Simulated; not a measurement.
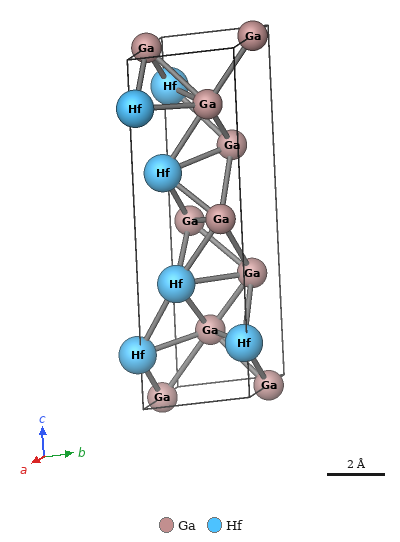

The input geometry (ball-and-stick view of the cell of the calculation, seen slightly off an axis).

## Molecular dynamics, with input and output: Hf$_{4}$Ga$_{7}$ (part 1 of 2)

Hf$_{4}$Ga$_{7}$ (defect cell, 11 atoms in the cell), computed with DFT with PBEsol, PAW plane waves, no spin polarisation.

The structure is a cell with a generated defect.

Input file
```yaml
crystal:
  lattice:
    - [-0.021829, 4.019228, 0.019682]
    - [3.971865, -0.021829, -0.037936]
    - [2.094311, 1.936808, -12.787497]
  atoms:
    - { symbol: Ga, position: [0.247368, 0.264334, 0.482231] }
    - { symbol: Ga, position: [0.481068, 0.011426, 0.000558] }
    - { symbol: Ga, position: [0.750941, 0.721825, 0.503774] }
    - { symbol: Ga, position: [0.413287, 0.466829, 0.174001] }
    - { symbol: Ga, position: [0.150607, 0.660412, 0.679297] }
    - { symbol: Ga, position: [0.343252, 0.858183, 0.318242] }
    - { symbol: Ga, position: [0.568897, 0.588149, 0.825037] }
    - { symbol: Hf, position: [0.034596, 0.063788, 0.860472] }
    - { symbol: Hf, position: [0.83679, 0.307836, 0.337629] }
    - { symbol: Hf, position: [0.721782, 0.191285, 0.651445] }
    - { symbol: Hf, position: [0.911977, 0.941408, 0.151759] }
kpoints:
  mp_grid: { grid: [4, 4, 2] }
magnetization:
  spin_polarized: false
scf:
  occupations: { method: fermi_dirac, width: 0.05 }
hamiltonian:
  pseudopotentials: { kind: paw }
  xc: pbesol
basis:
  ecutwfc: 420
md:
  timestep: 1.5
  n_steps: 40
  ensemble: npt_langevin
  temperature: 300.0
  initial_velocities: maxwell_boltzmann
  seed: 206630
  pressure: 10.0
```

Run as:
```bash
dft run input.yaml --threads 2 --pin off --max-ram 2560MiB --backend cpu --events-out ev --progress --plain --runs-dir out
```

What the program printed
```
Warning: md: disabling space-group detection — thermal motion breaks the input geometry's symmetry, so no spatial operation reduces the k-mesh or symmetrises the density; time reversal is kept, so that k and −k are solved as one point where they differ and the mesh holds both, and exact exchange and, on two spinor components, a DFT+U term hold to it where the run has them: on two components no moment then forms, and a state that bears one, which a typed moment (crystal.atoms[].spin; refused beside efield: under a hybrid functional) reaches, can lie lower, under hf by electronvolts; crystal.symmetry.detect: false (a key that needs symmetry detection or time reversal refuses this as the deck is read) with time_reversal: false beside it drops time reversal too
Engine: dft, aarch64-unknown-linux-gnu
Pseudopotentials: kind: paw
Pseudopotential: Ga, paw, valence charge 13, recommended cutoff 420 eV (normal), Ga.paw
Pseudopotential: Hf, paw, valence charge 26, recommended cutoff 420 eV (normal), Hf.paw
Functional definition: PBEsol
  exchange = pbesol_x
  correlation = pbesol_c
Crystal: 11 atoms, lattice volume = 203.963 Å³
Basis set: ecut = 420 eV (smoothed over ±3.0 %; plane waves to 437.0 eV, density to 1747.9 eV), 4239 PW (Γ), exchange–correlation on 60×60×180 points (8 copies of the dense FFT grid, shifted against one another)
Bands: 117, of which v1, the nominal top of the filled ones, is band 98 counted from 1 (97 counted from 0)
Symmetry: 1 space group operations
k-points: 20 of 32 (time reversal used)
Non-local potential: Ga, projectors of the file, l = 0: 2, l = 1: 2, l = 2: 3, l = 3: 1
Non-local potential: Hf, projectors of the file, l = 0: 3, l = 1: 2, l = 2: 2, l = 3: 3
PAW form: soft (Blöchl's): semilocal exchange-correlation on the pseudo side does not see the compensation charge
PAW frozen core: Ga, regenerated for the run's functional, and the local potential with it (the file was generated under x = pbe(κ = 0.804, μ = 0.2195149727645171), c = pbe(β = 0.06672455060314922))
PAW frozen core: Hf, regenerated for the run's functional, and the local potential with it (the file was generated under x = pbe(κ = 0.804, μ = 0.2195149727645171), c = pbe(β = 0.06672455060314922))
PAW one-centre angular grid: Ga, 590 points (default); XC on 64 Gauss nodes
PAW one-centre angular grid: Hf, 590 points (default); XC on 64 Gauss nodes
Initial density: superposition of atomic densities (neutral atoms: chi_scale 0, normalization atom), corrected by the library's trained network
Initial wavefunctions: pseudopotential atomic-orbital guess
Functional: x = pbesol(κ = 0.804, μ = 0.12345679012345678), c = pbesol(β = 0.046)
SCF iter   1: F=—  HF=-88598.208085 eV  |F-HF|=—  |Δ(HF+E_count)|=         —  Δρ=4.14e-3  dr2=3.86e-1  ethr=1.77e-3  ⟨swp⟩=6.0  Hψ=8146  notcnv=0  defer=2
preconditioner: auto → LDOS  [metal: Δε(μ)=0.035 eV  Ē_g=16.654 eV  σ=0.050 eV  W_gap=0.17  n_scr=74 (ndim 8)  ℏωp=35.6 eV  f_vac=0.015  D(μ)=3.95/eV (n_scr^D=22)  β→1.0]
SCF iter   2: F=—  HF=-88598.197764 eV  |F-HF|=—  |Δ(HF+E_count)|=   1.03e-2  Δρ=3.15e-3  dr2=1.57e-1  ethr=1.98e-4  ⟨swp⟩=3.2  Hψ=3659  notcnv=0  defer=186
SCF iter   3: F=—  HF=-88598.183282 eV  |F-HF|=—  |Δ(HF+E_count)|=   1.45e-2  Δρ=9.94e-4  dr2=2.70e-3  ethr=8.06e-5  ⟨swp⟩=2.4  Hψ=3998  notcnv=0  defer=186
SCF iter   4: F=—  HF=-88598.181944 eV  |F-HF|=—  |Δ(HF+E_count)|=   1.34e-3  Δρ=2.47e-4  dr2=1.94e-4  ethr=1.39e-6  ⟨swp⟩=2.0  Hψ=3895  notcnv=0  defer=186
SCF iter   5: F=—  HF=-88598.181931 eV  |F-HF|=—  |Δ(HF+E_count)|=   1.22e-5  Δρ=7.26e-5  dr2=1.60e-5  ethr=9.95e-8  ⟨swp⟩=2.0  Hψ=4060  notcnv=0  defer=186
SCF iter   6: F=—  HF=-88598.182073 eV  |F-HF|=—  |Δ(HF+E_count)|=   1.42e-4  Δρ=2.20e-5  dr2=1.88e-6  ethr=8.23e-9  ⟨swp⟩=2.0  Hψ=4115  notcnv=0  defer=184
SCF iter   7: F=—  HF=-88598.182073 eV  |F-HF|=—  |Δ(HF+E_count)|=   8.01e-8  Δρ=7.19e-6  dr2=9.09e-8  ethr=9.62e-10  ⟨swp⟩=2.0  Hψ=3880  notcnv=0  defer=184
SCF iter   8: F=—  HF=-88598.182074 eV  |F-HF|=—  |Δ(HF+E_count)|=   1.46e-8  Δρ=2.53e-6  dr2=1.09e-8  ethr=5.64e-12  ⟨swp⟩=5.0  Hψ=10226  notcnv=0
SCF iter   9: F=-88598.182073 eV  HF=-88598.182073 eV  |F-HF|=1.16e-10  |Δ(HF+E_count)|=   6.00e-9  Δρ=8.09e-7  dr2=1.15e-9  ethr=5.59e-12  ⟨swp⟩=4.4  Hψ=8315  notcnv=0
SCF 1 converged in 9 iterations: F = -88598.182073 eV  dr2 = 1.15e-9
  greatest PAW one-centre occupation: 0.998 electrons in one spin orbital (limit 2), on the Hf atom at site 7 (counted from 0), in its partial waves of l = 3
md step     0: t =     0.00 fs  T =   272.7 K  F+E_penalty+E_count = -88598.18207349 eV  E_kin = 0.387780 eV  conserved = -88585.20142078 eV  P_inst = -1.2509 GPa  V = 203.9627 Å³  selection 1  (9 SCF iters)
Crystal: 11 atoms, lattice volume = 203.838 Å³
Initial density: handed on by an earlier stage of this run
Initial wavefunctions: those handed on with the density
iter 1 solved again at ethr=1.15e-6 eV; its pass at ethr=3.10e-3 eV (dr2=2.24e-3 eV) is discarded
SCF iter   1: F=—  HF=-88598.182947 eV  |F-HF|=—  |Δ(HF+E_count)|=         —  Δρ=4.61e-4  dr2=2.28e-3  ethr=1.15e-6  ⟨swp⟩=3.2  Hψ=9988  notcnv=0
preconditioner: auto → LDOS  [metal: Δε(μ)=0.034 eV  Ē_g=16.689 eV  σ=0.050 eV  W_gap=0.17  n_scr=74 (ndim 8)  ℏωp=35.6 eV  f_vac=0.015  D(μ)=4.59/eV (n_scr^D=30)  β→1.0]
SCF iter   2: F=—  HF=-88598.182798 eV  |F-HF|=—  |Δ(HF+E_count)|=   1.48e-4  Δρ=2.52e-4  dr2=4.35e-4  ethr=1.15e-6  ⟨swp⟩=2.0  Hψ=3479  notcnv=0
SCF iter   3: F=—  HF=-88598.182721 eV  |F-HF|=—  |Δ(HF+E_count)|=   7.72e-5  Δρ=9.03e-5  dr2=3.28e-5  ethr=2.23e-7  ⟨swp⟩=2.0  Hψ=4215  notcnv=0
SCF iter   4: F=—  HF=-88598.182686 eV  |F-HF|=—  |Δ(HF+E_count)|=   3.54e-5  Δρ=1.72e-5  dr2=1.25e-6  ethr=1.68e-8  ⟨swp⟩=2.0  Hψ=4213  notcnv=0
SCF iter   5: F=—  HF=-88598.182846 eV  |F-HF|=—  |Δ(HF+E_count)|=   1.61e-4  Δρ=7.60e-6  dr2=9.69e-8  ethr=6.42e-10  ⟨swp⟩=2.0  Hψ=4127  notcnv=0
SCF iter   6: F=-88598.182846 eV  HF=-88598.182846 eV  |F-HF|=1.50e-9  |Δ(HF+E_count)|=   5.50e-8  Δρ=1.94e-6  dr2=5.97e-9  ethr=5.64e-12  ⟨swp⟩=5.0  Hψ=10238  notcnv=0
SCF 2 converged in 6 iterations: F = -88598.182846 eV  dr2 = 5.97e-9
md step     1: t =     1.50 fs  T =   268.7 K  F+E_penalty+E_count = -88598.18284640 eV  E_kin = 0.381986 eV  conserved = -88585.20144601 eV  P_inst = -1.1867 GPa  V = 203.8378 Å³  selection 1  (6 SCF iters)
[... from here on the SCF iterations and repeated set-up lines of each step are left out, up to the last step ...]
SCF 3 converged in 7 iterations: F = -88598.188705 eV  dr2 = 9.60e-10
md step     2: t =     3.00 fs  T =   277.8 K  F+E_penalty+E_count = -88598.18870457 eV  E_kin = 0.394927 eV  conserved = -88585.20163285 eV  P_inst = -0.9456 GPa  V = 203.3738 Å³  selection 1  (7 SCF iters)
SCF 4 converged in 7 iterations: F = -88598.197390 eV  dr2 = 1.99e-9
md step     3: t =     4.50 fs  T =   276.5 K  F+E_penalty+E_count = -88598.19739012 eV  E_kin = 0.393092 eV  conserved = -88585.20177646 eV  P_inst = -0.5468 GPa  V = 202.5843 Å³  selection 1  (7 SCF iters)
SCF 5 converged in 7 iterations: F = -88598.205236 eV  dr2 = 2.61e-9
md step     4: t =     6.00 fs  T =   258.1 K  F+E_penalty+E_count = -88598.20523628 eV  E_kin = 0.366923 eV  conserved = -88585.20207671 eV  P_inst = -0.0057 GPa  V = 201.5131 Å³  selection 1  (7 SCF iters)
SCF 6 converged in 5 iterations: F = -88598.210733 eV  dr2 = 1.17e-9
md step     5: t =     7.50 fs  T =   286.2 K  F+E_penalty+E_count = -88598.21073273 eV  E_kin = 0.406904 eV  conserved = -88585.20239151 eV  P_inst = 0.7388 GPa  V = 200.1548 Å³  selection 1  (5 SCF iters)
SCF 7 converged in 4 iterations: F = -88598.211137 eV  dr2 = 4.16e-9
md step     6: t =     9.00 fs  T =   302.8 K  F+E_penalty+E_count = -88598.21113726 eV  E_kin = 0.430485 eV  conserved = -88585.20285466 eV  P_inst = 1.6427 GPa  V = 198.5350 Å³  selection 1  (4 SCF iters)
SCF 8 converged in 5 iterations: F = -88598.202364 eV  dr2 = 1.34e-9
md step     7: t =    10.50 fs  T =   301.2 K  F+E_penalty+E_count = -88598.20236445 eV  E_kin = 0.428312 eV  conserved = -88585.20332570 eV  P_inst = 2.7270 GPa  V = 196.6438 Å³  selection 1  (5 SCF iters)
SCF 9 converged in 5 iterations: F = -88598.180931 eV  dr2 = 1.21e-9
md step     8: t =    12.00 fs  T =   313.2 K  F+E_penalty+E_count = -88598.18093139 eV  E_kin = 0.445271 eV  conserved = -88585.20362786 eV  P_inst = 3.9881 GPa  V = 194.5687 Å³  selection 1  (5 SCF iters)
SCF 10 converged in 4 iterations: F = -88598.143132 eV  dr2 = 9.60e-9
md step     9: t =    13.50 fs  T =   358.0 K  F+E_penalty+E_count = -88598.14313189 eV  E_kin = 0.509061 eV  conserved = -88585.20394692 eV  P_inst = 5.4115 GPa  V = 192.3883 Å³  selection 1  (4 SCF iters)
SCF 11 converged in 7 iterations: F = -88598.087394 eV  dr2 = 3.61e-9
md step    10: t =    15.00 fs  T =   383.8 K  F+E_penalty+E_count = -88598.08739361 eV  E_kin = 0.545754 eV  conserved = -88585.20401968 eV  P_inst = 6.9247 GPa  V = 190.1681 Å³  selection 1  (7 SCF iters)
SCF 12 converged in 4 iterations: F = -88598.012635 eV  dr2 = 3.71e-9
md step    11: t =    16.50 fs  T =   413.9 K  F+E_penalty+E_count = -88598.01263496 eV  E_kin = 0.588533 eV  conserved = -88585.20424022 eV  P_inst = 8.5353 GPa  V = 187.9372 Å³  selection 1  (4 SCF iters)
SCF 13 converged in 11 iterations: F = -88597.917622 eV  dr2 = 7.28e-10
md step    12: t =    18.00 fs  T =   416.8 K  F+E_penalty+E_count = -88597.91762241 eV  E_kin = 0.592702 eV  conserved = -88585.20423612 eV  P_inst = 10.2158 GPa  V = 185.7065 Å³  selection 2  (11 SCF iters)
SCF 14 converged in 12 iterations: F = -88597.802237 eV  dr2 = 8.84e-10
md step    13: t =    19.50 fs  T =   404.6 K  F+E_penalty+E_count = -88597.80223727 eV  E_kin = 0.575314 eV  conserved = -88585.20440995 eV  P_inst = 11.9761 GPa  V = 183.4797 Å³  selection 2  (12 SCF iters)
SCF 15 converged in 7 iterations: F = -88597.670697 eV  dr2 = 6.57e-9
md step    14: t =    21.00 fs  T =   428.5 K  F+E_penalty+E_count = -88597.67069656 eV  E_kin = 0.609276 eV  conserved = -88585.20412048 eV  P_inst = 13.8135 GPa  V = 181.3136 Å³  selection 2  (7 SCF iters)
SCF 16 converged in 6 iterations: F = -88597.532025 eV  dr2 = 1.03e-8
md step    15: t =    22.50 fs  T =   472.2 K  F+E_penalty+E_count = -88597.53202457 eV  E_kin = 0.671411 eV  conserved = -88585.20378030 eV  P_inst = 15.6166 GPa  V = 179.3150 Å³  selection 2  (6 SCF iters)
SCF 17 converged in 6 iterations: F = -88597.392230 eV  dr2 = 1.05e-8
md step    16: t =    24.00 fs  T =   519.1 K  F+E_penalty+E_count = -88597.39223017 eV  E_kin = 0.738027 eV  conserved = -88585.20337669 eV  P_inst = 17.3265 GPa  V = 177.5106 Å³  selection 2  (6 SCF iters)
SCF 18 converged in 6 iterations: F = -88597.259752 eV  dr2 = 6.37e-9
md step    17: t =    25.50 fs  T =   548.6 K  F+E_penalty+E_count = -88597.25975228 eV  E_kin = 0.780093 eV  conserved = -88585.20287751 eV  P_inst = 18.8687 GPa  V = 175.9324 Å³  selection 2  (6 SCF iters)
SCF 19 converged in 6 iterations: F = -88597.143903 eV  dr2 = 2.06e-9
md step    18: t =    27.00 fs  T =   535.4 K  F+E_penalty+E_count = -88597.14390253 eV  E_kin = 0.761207 eV  conserved = -88585.20238631 eV  P_inst = 20.1548 GPa  V = 174.6209 Å³  selection 2  (6 SCF iters)
SCF 20 converged in 6 iterations: F = -88597.046932 eV  dr2 = 3.66e-9
md step    19: t =    28.50 fs  T =   509.3 K  F+E_penalty+E_count = -88597.04693210 eV  E_kin = 0.724159 eV  conserved = -88585.20206295 eV  P_inst = 21.2053 GPa  V = 173.5590 Å³  selection 2  (6 SCF iters)
SCF 21 converged in 10 iterations: F = -88596.971639 eV  dr2 = 9.72e-9
md step    20: t =    30.00 fs  T =   522.2 K  F+E_penalty+E_count = -88596.97163897 eV  E_kin = 0.742447 eV  conserved = -88585.20180440 eV  P_inst = 22.0632 GPa  V = 172.7295 Å³  selection 2  (10 SCF iters)
SCF 22 converged in 6 iterations: F = -88596.925891 eV  dr2 = 6.65e-9
md step    21: t =    31.50 fs  T =   528.6 K  F+E_penalty+E_count = -88596.92589128 eV  E_kin = 0.751532 eV  conserved = -88585.20159096 eV  P_inst = 22.6372 GPa  V = 172.1620 Å³  selection 2  (6 SCF iters)
SCF 23 converged in 7 iterations: F = -88596.910614 eV  dr2 = 3.65e-9
```

The run behind this (11 atoms in its input) took 13 min (wall time) on 2 threads of Arm Neoverse V2. The host was shared, and the program was a development build.
